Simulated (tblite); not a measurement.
**Geometry relaxation of C3H7F2NSi2**

- system: C3H7F2NSi2
- method: GFN2-xTB geometry optimisation, gas phase (tblite 0.8.0)

It belongs to a series of runs on one base structure; here: H on Si replaced by ethynyl.

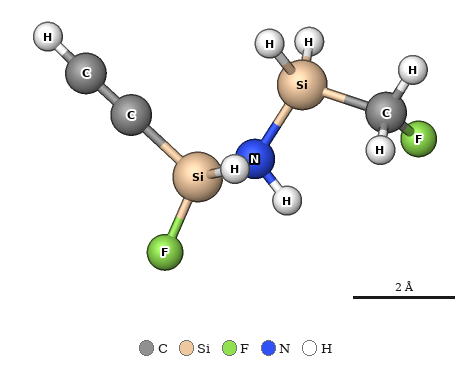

The input geometry (ball-and-stick view, seen at a tilt).

### Input
```
{"job": {"kind": "relax", "xc": "GFN2-xTB", "basis": "xTB"}, "charge": 0, "multiplicity": 1}
C      3.434600     1.117400    -0.118700
C      2.572300     0.265000    -0.321500
Si     1.301500    -1.008800    -0.578300
F      2.001900    -2.502300    -0.509600
N      0.033300    -0.839500     0.711900
Si    -0.944700     0.635300     0.460500
C     -2.534300     0.098800    -0.380300
F     -3.251900    -0.564600     0.576400
H      4.155400     1.870100     0.056300
H      0.660700    -0.737300    -1.866800
H     -0.577900    -1.694900     0.626700
H     -0.241800     1.591200    -0.417800
H     -1.223000     1.356200     1.725100
H     -3.068100     0.974300    -0.753800
H     -2.322300    -0.552900    -1.243400
```

The first line tells a small driver script what to run in tblite; the rest is the geometry in Å.

Hardware: 1 CPU thread, shared host.

Launch command:
```bash
OMP_NUM_THREADS=1 python <driver script> task.json out
```

### What the program printed
```
step      E/eV     max force
  0    -703.06630    3.385
  1    -703.03030    8.551
  2    -703.32854    1.037
  3    -703.37701    0.533
  4    -703.43529    0.602
  5    -703.45822    0.510
  6    -703.50131    0.643
  7    -703.53632    0.572
  8    -703.58007    0.539
  9    -703.60628    0.371
 10    -703.62397    0.325
 11    -703.63534    0.329
 12    -703.65137    0.390
 13    -703.66999    0.347
 14    -703.68614    0.292
 15    -703.69609    0.289
 16    -703.70266    0.302
 17    -703.70913    0.220
 18    -703.71611    0.173
 19    -703.72334    0.159
 20    -703.72626    0.166
 21    -703.73186    0.187
 22    -703.73607    0.189
 23    -703.74032    0.261
 24    -703.74379    0.255
 25    -703.74740    0.186
 26    -703.75025    0.106
 27    -703.75200    0.074
 28    -703.75304    0.069
 29    -703.75407    0.095
 30    -703.75540    0.096
 31    -703.75669    0.089
 32    -703.75755    0.068
 33    -703.75809    0.056
 34    -703.75871    0.090
 35    -703.75963    0.082
 36    -703.76064    0.098
 37    -703.76141    0.073
 38    -703.76196    0.076
 39    -703.76255    0.092
 40    -703.76332    0.103
 41    -703.76411    0.069
 42    -703.76467    0.048
 43    -703.76508    0.049
 44    -703.76564    0.091
 45    -703.76651    0.116
 46    -703.76746    0.093
 47    -703.76807    0.048
 48    -703.76831    0.032
 49    -703.76847    0.036
 50    -703.76873    0.051
 51    -703.76907    0.053
 52    -703.76942    0.050
 53    -703.76967    0.046
 54    -703.76987    0.034
 55    -703.77009    0.045
 56    -703.77040    0.049
 57    -703.77085    0.051
 58    -703.77142    0.056
 59    -703.77199    0.054
 60    -703.77242    0.064
 61    -703.77270    0.062
 62    -703.77294    0.052
 63    -703.77320    0.039
 64    -703.77347    0.041
 65    -703.77370    0.030
 66    -703.77388    0.029
 67    -703.77402    0.030
 68    -703.77417    0.034
 69    -703.77438    0.041
 70    -703.77469    0.032
 71    -703.77506    0.049
 72    -703.77544    0.041
 73    -703.77574    0.039
 74    -703.77597    0.040
 75    -703.77621    0.042
 76    -703.77655    0.040
 77    -703.77689    0.036
 78    -703.77719    0.053
 79    -703.77741    0.037
 80    -703.77769    0.037
 81    -703.77796    0.045
 82    -703.77820    0.051
 83    -703.77843    0.042
 84    -703.77877    0.044
 85    -703.77932    0.066
 86    -703.77992    0.071
 87    -703.78033    0.047
 88    -703.78053    0.045
 89    -703.78052    0.059
 90    -703.78082    0.043
 91    -703.78102    0.036
 92    -703.78159    0.051
 93    -703.78182    0.039
 94    -703.78202    0.043
 95    -703.78215    0.044
 96    -703.78245    0.029
 97    -703.78257    0.026
 98    -703.78282    0.048
 99    -703.78303    0.029
100    -703.78326    0.035
101    -703.78340    0.023
102    -703.78347    0.019
103    -703.78352    0.044
104    -703.78364    0.029
105    -703.78386    0.048
106    -703.78421    0.091
107    -703.78454    0.047
108    -703.78474    0.030
109    -703.78484    0.029
110    -703.78500    0.029
111    -703.78528    0.038
112    -703.78576    0.053
113    -703.78626    0.051
114    -703.78662    0.044
115    -703.78677    0.031
116    -703.78682    0.034
117    -703.78693    0.023
118    -703.78714    0.043
119    -703.78742    0.049
120    -703.78774    0.028
121    -703.78785    0.025
122    -703.78792    0.024
123    -703.78801    0.022
124    -703.78813    0.023
125    -703.78827    0.033
126    -703.78844    0.038
127    -703.78862    0.038
128    -703.78886    0.039
129    -703.78913    0.051
130    -703.78947    0.060
131    -703.78992    0.067
132    -703.79065    0.094
133    -703.79169    0.126
134    -703.79338    0.160
135    -703.79519    0.118
136    -703.79719    0.092
137    -703.79763    0.172
138    -703.79849    0.069
139    -703.79882    0.068
140    -703.79925    0.066
141    -703.79957    0.048
142    -703.79990    0.045
143    -703.80022    0.028
144    -703.80046    0.037
145    -703.80058    0.041
146    -703.80067    0.030
147    -703.80073    0.019
148    -703.80076    0.011
149    -703.80077    0.008
```

### Trajectory as extended XYZ (Å, eV, eV/Å), 7 of the 150 frames kept, from step=0 to step=149
```
15
Properties=species:S:1:pos:R:3:forces:R:3 step=0 energy=-703.06630
C     3.4346    1.1174   -0.1187   -1.8400  -1.7570  -0.4080
C     2.5723    0.2650   -0.3215    2.4390   2.2310   0.7290
Si    1.3015   -1.0088   -0.5783   -0.9310  -0.7830   0.8380
F     2.0019   -2.5023   -0.5096   -0.6650   1.0400  -0.0230
N     0.0333   -0.8395    0.7119   -0.2840  -0.4870  -1.8270
Si   -0.9447    0.6353    0.4605    1.3950   0.0440   0.8950
C    -2.5343    0.0988   -0.3803    0.4440   0.3470  -0.6320
F    -3.2519   -0.5646    0.5764   -0.5880  -0.2390  -0.2370
H     4.1554    1.8701    0.0563   -0.1130  -0.1530  -0.0660
H     0.6607   -0.7373   -1.8668    0.2620  -0.4230  -0.1090
H    -0.5779   -1.6949    0.6267    0.8020   1.0990   0.5190
H    -0.2418    1.5912   -0.4178   -0.1010  -0.1400   0.0320
H    -1.2230    1.3562    1.7251    0.0530  -0.4310  -0.2440
H    -3.0681    0.9743   -0.7538   -0.4660  -0.2390   0.1930
H    -2.3223   -0.5529   -1.2434   -0.4080  -0.1100   0.3410
15
Properties=species:S:1:pos:R:3:forces:R:3 step=25 energy=-703.74740
C     3.4672    1.1092   -0.1203    0.0310  -0.0270   0.0530
C     2.6833    0.2304   -0.3556   -0.0260   0.0050   0.0270
Si    1.3670   -1.0140   -0.6958   -0.0750  -0.0540  -0.0700
F     1.8638   -2.4950   -0.3083    0.0500   0.0030   0.0040
N     0.0469   -0.7230    0.3777   -0.0220  -0.0230   0.0380
Si   -0.9874    0.6629    0.4437    0.0830   0.0290   0.0780
C    -2.6462    0.1749   -0.3788   -0.0270   0.0000  -0.0030
F    -3.4082   -0.5726    0.5009   -0.0330  -0.0130   0.0070
H     4.1723    1.8512    0.1120    0.0880   0.0800  -0.0230
H     1.0308   -1.0538   -2.1152   -0.0090  -0.0470   0.0700
H    -0.2319   -1.5127    0.9481    0.0480   0.1410  -0.1120
H    -0.3820    1.7334   -0.3515    0.0000  -0.0770   0.0100
H    -1.2274    1.0420    1.8363   -0.0020  -0.0390  -0.0240
H    -3.2576    1.0285   -0.6682   -0.0800   0.0630   0.0180
H    -2.4952   -0.4534   -1.2581   -0.0270  -0.0410  -0.0720
15
Properties=species:S:1:pos:R:3:forces:R:3 step=50 energy=-703.76873
C     3.5469    1.0990   -0.1286    0.0240   0.0280   0.0120
C     2.6945    0.2848   -0.3603   -0.0190  -0.0450   0.0150
Si    1.4070   -1.0000   -0.6808   -0.0120  -0.0110  -0.0100
F     1.9912   -2.4232   -0.2008   -0.0190   0.0060   0.0070
N     0.0336   -0.7275    0.3306    0.0340   0.0060  -0.0110
Si   -1.0269    0.6344    0.4224   -0.0140  -0.0460  -0.0060
C    -2.7203    0.2035   -0.3774   -0.0130   0.0030   0.0030
F    -3.4485   -0.6100    0.4736    0.0000  -0.0110  -0.0010
H     4.2923    1.8117    0.0789    0.0070   0.0180  -0.0150
H     1.0927   -1.1539   -2.0938    0.0090  -0.0010   0.0110
H    -0.2146   -1.5099    0.9175   -0.0140  -0.0120  -0.0130
H    -0.4168    1.6982   -0.3685    0.0070   0.0370  -0.0180
H    -1.2655    0.9623    1.8263    0.0050   0.0160   0.0120
H    -3.3388    1.0861   -0.5547   -0.0120   0.0030   0.0120
H    -2.6314   -0.3475   -1.3175    0.0180   0.0100   0.0020
15
Properties=species:S:1:pos:R:3:forces:R:3 step=74 energy=-703.77597
C     3.5785    1.1026   -0.1444    0.0000   0.0110  -0.0080
C     2.7205    0.2761   -0.3020   -0.0050   0.0080   0.0060
Si    1.4408   -1.0127   -0.6338    0.0080   0.0060   0.0000
F     1.9827   -2.4271   -0.0860    0.0040  -0.0150   0.0090
N     0.0076   -0.7258    0.2843   -0.0090  -0.0050  -0.0040
Si   -1.0338    0.6491    0.3938    0.0010  -0.0050   0.0230
C    -2.7508    0.2191   -0.3519    0.0180   0.0010   0.0040
F    -3.3832   -0.7313    0.4305    0.0060  -0.0020   0.0130
H     4.3280    1.8272   -0.0002   -0.0070  -0.0020   0.0220
H     1.2270   -1.1954   -2.0610   -0.0210  -0.0200  -0.0280
H    -0.3259   -1.5392    0.7823    0.0110  -0.0010  -0.0100
H    -0.4482    1.7186   -0.4112    0.0010  -0.0100   0.0060
H    -1.2381    0.9766    1.8054    0.0130   0.0330   0.0010
H    -3.4201    1.0810   -0.3849   -0.0190  -0.0030   0.0020
H    -2.6893   -0.2105   -1.3542   -0.0020   0.0040  -0.0360
15
Properties=species:S:1:pos:R:3:forces:R:3 step=99 energy=-703.78303
C     3.5264    1.1154   -0.1142   -0.0130  -0.0110   0.0080
C     2.6883    0.2731   -0.2941    0.0150   0.0140   0.0060
Si    1.4526   -1.0574   -0.6222    0.0000   0.0040  -0.0070
F     1.9865   -2.4292    0.0338   -0.0010  -0.0040  -0.0080
N    -0.0201   -0.7248    0.2142   -0.0110   0.0060  -0.0180
Si   -0.9972    0.6935    0.3492   -0.0010  -0.0010   0.0070
C    -2.7440    0.2363   -0.3045   -0.0040  -0.0010   0.0030
F    -3.2060   -0.8930    0.3511   -0.0060   0.0250   0.0040
H     4.2571    1.8529    0.0577   -0.0080   0.0080  -0.0010
H     1.2989   -1.3408   -2.0431    0.0090  -0.0020   0.0100
H    -0.4537   -1.5512    0.6013    0.0010  -0.0210   0.0200
H    -0.4446    1.7324   -0.5157    0.0110   0.0010  -0.0030
H    -1.1147    1.0965    1.7536    0.0100  -0.0040  -0.0210
H    -3.4874    1.0174   -0.1318    0.0080  -0.0160   0.0100
H    -2.7466   -0.0131   -1.3684   -0.0100   0.0030  -0.0100
15
Properties=species:S:1:pos:R:3:forces:R:3 step=124 energy=-703.78813
C     3.4307    1.1545   -0.0394   -0.0150  -0.0010   0.0070
C     2.6583    0.2579   -0.2474    0.0110   0.0070   0.0010
Si    1.4827   -1.1140   -0.6214    0.0040  -0.0080  -0.0020
F     2.0005   -2.4696    0.0790   -0.0010   0.0120   0.0010
N    -0.0394   -0.7804    0.1210   -0.0070  -0.0170  -0.0020
Si   -0.9475    0.6807    0.2548    0.0140   0.0140  -0.0010
C    -2.7550    0.2735   -0.2447   -0.0020   0.0060  -0.0050
F    -3.1487   -0.9197    0.3353   -0.0110   0.0020   0.0150
H     4.1021    1.9405    0.1561    0.0150   0.0020   0.0040
H     1.4126   -1.4174   -2.0437   -0.0010  -0.0080   0.0000
H    -0.4957   -1.5942    0.5090   -0.0060   0.0010  -0.0150
H    -0.4065    1.6462   -0.6992   -0.0130   0.0110   0.0020
H    -0.9491    1.1786    1.6337    0.0160  -0.0020   0.0050
H    -3.4666    1.0285    0.0950   -0.0030  -0.0020   0.0040
H    -2.8829    0.1427   -1.3214   -0.0010  -0.0180  -0.0140
15
Properties=species:S:1:pos:R:3:forces:R:3 step=149 energy=-703.80077
C     3.3038    1.1980    0.1122    0.0050   0.0020   0.0020
C     2.6042    0.2636   -0.1725    0.0000  -0.0040  -0.0040
Si    1.5412   -1.1672   -0.6447    0.0000   0.0040   0.0010
F     2.0005   -2.4666    0.1907   -0.0080   0.0020   0.0010
N    -0.0850   -0.8329   -0.1683   -0.0020  -0.0030   0.0040
Si   -0.8886    0.6700    0.1035   -0.0010  -0.0040  -0.0030
C    -2.7574    0.3053   -0.1113    0.0030  -0.0020   0.0010
F    -3.1286   -0.7750    0.6692    0.0010  -0.0010   0.0030
H     3.9156    2.0142    0.3702    0.0030   0.0000   0.0040
H     1.6732   -1.5521   -2.0421   -0.0020   0.0040  -0.0010
H    -0.6265   -1.6529    0.0656    0.0030   0.0040  -0.0010
H    -0.4875    1.6261   -0.9289    0.0000  -0.0030  -0.0040
H    -0.6593    1.1919    1.4540    0.0020   0.0000   0.0000
H    -3.3819    1.1418    0.2059   -0.0060   0.0020   0.0030
H    -3.0282    0.0437   -1.1367   -0.0010  -0.0030  -0.0050
```

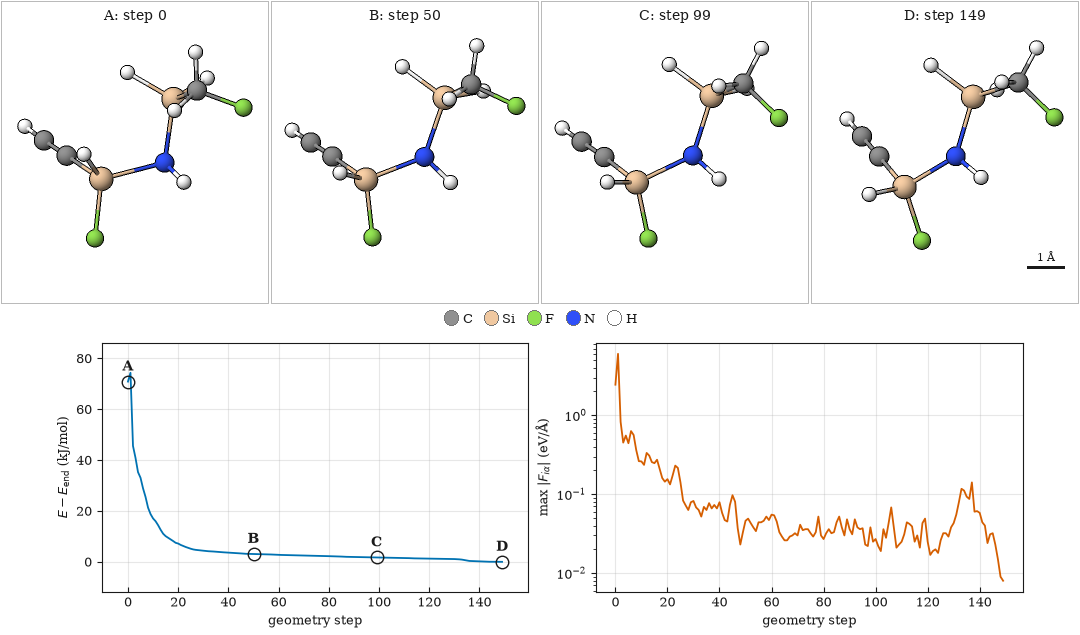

Frames of the relaxation (ball-and-stick view, seen at a tilt) above the curves, on which the letters mark them (steps are counted from 0).

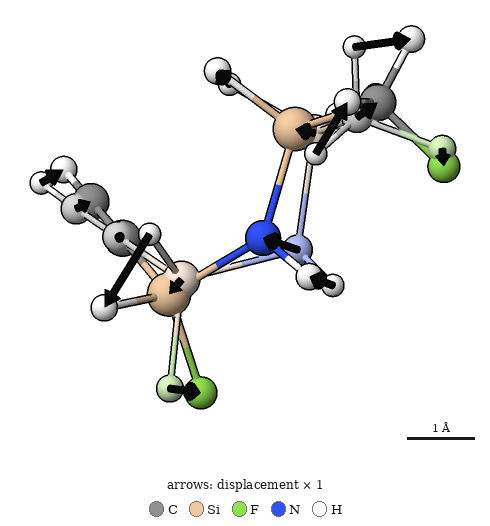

Start (faint) and end (solid) with the displacements as black arrows, at true length (ball-and-stick view, seen at a tilt). The two geometries are laid on each other by the best rigid fit. H10 moves most after the best rigid fit: 1.31 Å. By element the largest moves are H 1.31 Å, N 0.88 Å, F 0.71 Å, C 0.41 Å, Si 0.36 Å. Distances before and after: Si3–N5 1.817 → 1.727 Å, N5–Si6 1.787 → 1.726 Å, N5–H11 1.055 → 1.010 Å, Si6–C7 1.877 → 1.916 Å. Among the angles that change: Si3–N5–Si6 111.0° → 130.6°, Si3–N5–H11 105.8° → 114.3°, F4–Si3–H10 113.0° → 105.0°. The energy falls by 70.9 kJ/mol in 149 geometry steps. Largest force component: 2.4 eV/Å at the start, 0.008 eV/Å at the end. (Atoms are counted from 1 in the order of the input.)

### Key numbers

- outcome: converged
- total energy: −703.8008 eV
- wall time: 1.9 s
- peak memory: 0.18 GiB

Hardware used: one thread of Arm Neoverse N1. The machine was shared with other jobs.
